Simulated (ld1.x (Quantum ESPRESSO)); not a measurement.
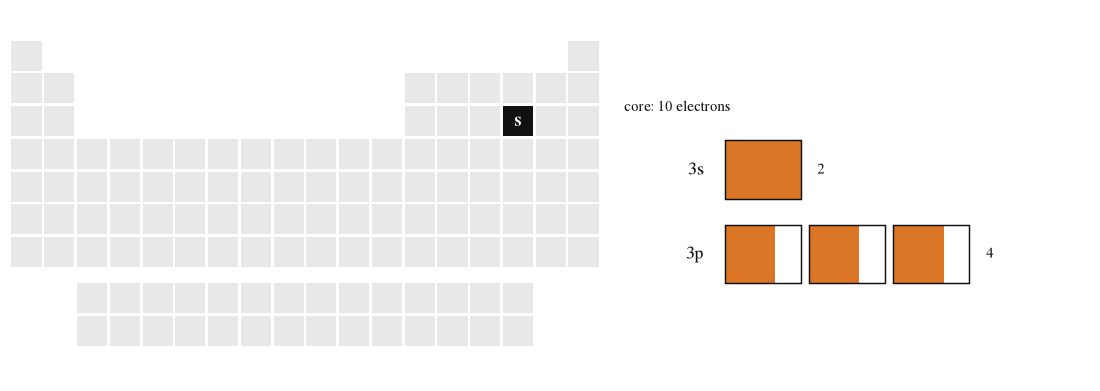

*Left, the place of sulfur in the periodic table; right, the valence shells of the reference configuration: a box for each of the 2l + 1 orbitals, shaded by the share of the shell that is filled, with the electron count at the right.*

# Pseudopotential generation, with input and output: S

System: sulfur (S, Z = 16), core [Ne], reference valence 3s2 3p4, valence charge 6.
Method: PAW potential, PBE, non-relativistic, made with ld1.x (Quantum ESPRESSO) 7.5.

### The input
```
 &input
   title='S', zed=16., rel=0, dft='PBE', iswitch=3,
   config='[Ne] 3s2 3p4',
   nld=2, rlderiv=1.70, eminld=-3.0, emaxld=5.0, deld=0.02
 /
 &inputp
   pseudotype=3, lpaw=.true., tm=.true., lloc=-1, rcloc=1.45,
   nlcc=.true., new_core_ps=.true.,
   which_augfun='GAUSS', rmatch_augfun=1.30,
   file_pseudopw='S.UPF', file_wfcaegen='ae.wfc', file_wfcncgen='nc.wfc', file_beta='beta', file_chi='chi', file_wfcusgen='us.wfc'
 /
4
3S  1  0   2.00   0.00  1.30  1.55  0.0
3S  1  0   0.00   0.70  1.30  1.55  0.0
3P  2  1   4.00   0.00  1.15  1.35  0.0
3P  2  1   0.00   1.50  1.15  1.35  0.0
 &test
   configts(1)='3s2 3p4'
 /
```

Launched with:
```bash
ld1.x < S.in > S.out
```

### Output
```
     Program LD1 v.7.5
     --------------------------- All-electron run ----------------------------

     S

     atomic number is 16.00
     dft =PBE   lsd =0 sic =0 latt =0  beta=0.20 tr2=1.0E-14
     Exchange-correlation= PBE
                           (   1   4   3   4   0   0   0)
     mesh =1151 r(mesh) =  99.72449 a.u. xmin = -7.00 dx = 0.01250
     1 Ry =  13.60569312 eV

     n l     nl                  e(Ry)          e(Ha)          e(eV)
     1 0     1S 1( 2.00)      -176.2179       -88.1090     -2397.5669
     2 0     2S 1( 2.00)       -15.4662        -7.7331      -210.4285
     2 1     2P 1( 6.00)       -11.5019        -5.7509      -156.4912
     3 0     3S 1( 2.00)        -1.2600        -0.6300       -17.1434
     3 1     3P 1( 4.00)        -0.5161        -0.2580        -7.0213

     final scf error:  9.4E-15 reached in  25 iterations

     Etot =    -795.831310 Ry,    -397.915655 Ha,  -10827.836584 eV

     Ekin =     794.794364 Ry,     397.397182 Ha,   10813.728216 eV
     Encl =   -1893.559534 Ry,    -946.779767 Ha,  -25763.189925 eV
     Eh   =     353.694887 Ry,     176.847443 Ha,    4812.264091 eV
     Exc  =     -50.761028 Ry,     -25.380514 Ha,    -690.638966 eV

     normalization and overlap integrals

     s(1S/1S) =  1.000000  <r> =   0.0973  <r2> =    0.0127  r(max) =   0.0641
     s(2S/2S) =  1.000000  <r> =   0.4811  <r2> =    0.2753  r(max) =   0.3877
     s(2P/2P) =  1.000000  <r> =   0.4432  <r2> =    0.2455  r(max) =   0.3254
     s(3S/3S) =  1.000000  <r> =   1.7003  <r2> =    3.3654  r(max) =   1.4225
     s(3P/3P) =  1.000000  <r> =   2.0716  <r2> =    5.1752  r(max) =   1.6119

     ------------------------ End of All-electron run ------------------------

     --------------------- Generating PAW atomic setup --------------------

      Generating local potential from pseudized AE potential:
      Matching radius rcloc =   1.4500

      Local pseudo, rcloc= 1.459 Estimated cut-off energy=    11.46 Ry

      Computing core charge for nlcc:

       r > 0.88 : true rho core
      Core charge pseudized with two Bessel functions
      Integrated core pseudo-charge :   4.84
      Wfc-us  3S rcutus= 1.533  Estimated cut-off energy=    19.39 Ry
      Wfc-us  3S rcutus= 1.533  Estimated cut-off energy=    23.43 Ry
      Wfc-us  3P rcutus= 1.353  Estimated cut-off energy=    39.67 Ry
      Wfc-us  3P rcutus= 1.353  Estimated cut-off energy=    42.89 Ry

     Required augmentation: GAUSS   radius:    1.300000
     Message from routine us2paw:
     GAUSS augmentation functions are ususally harder than BESSEL; use BESSEL instead unless you have discontinuity in local potential

 %%%%%%%%%%%%%%%%%%%%%%%%%%%%%%%%%%%%%%%%%%%%%%%%%%%%%%%%%%%%%%%%%%%%%%%%%%%%%%
     Error in routine new_paw_hamiltonian (1):
     negative rho
 %%%%%%%%%%%%%%%%%%%%%%%%%%%%%%%%%%%%%%%%%%%%%%%%%%%%%%%%%%%%%%%%%%%%%%%%%%%%%%

     stopping ...
```

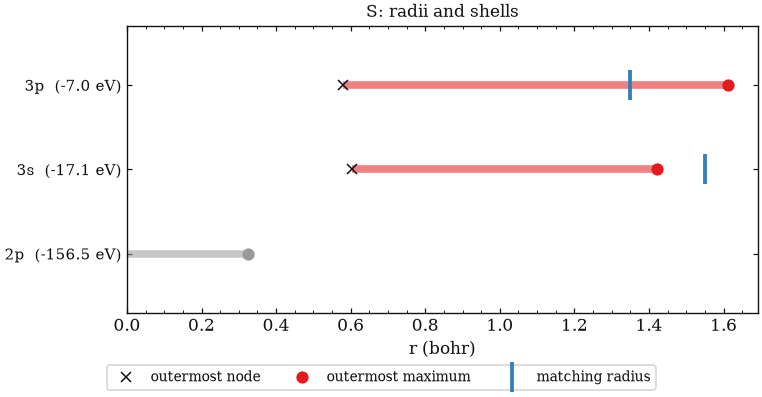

*Outer shells of the all-electron reference atom: each bar runs from the outermost node (or the nucleus) to the outermost maximum of u(r); the tick is the radius chosen for the pseudo-wave. Shells without a tick have no pseudo-wave of their own. Levels, nodes and maxima are from ld1.x, non-relativistic.*

- Radii against the shells: 3s: 1.55 bohr, outside the maximum; 3p: 1.35 bohr, between node and maximum.

### Outcome

```
quantity                      value
 outcome        ended with an error
hardware  1 CPU thread, shared host
```

### What went wrong

The generator stopped with the message “new_paw_hamiltonian: negative rho”. In words: the spherical valence density built from the smooth waves and the augmentation charge turned negative at some radius.

The calculation behind this lasted 0.11 s of wall time on one thread (processor not recorded).
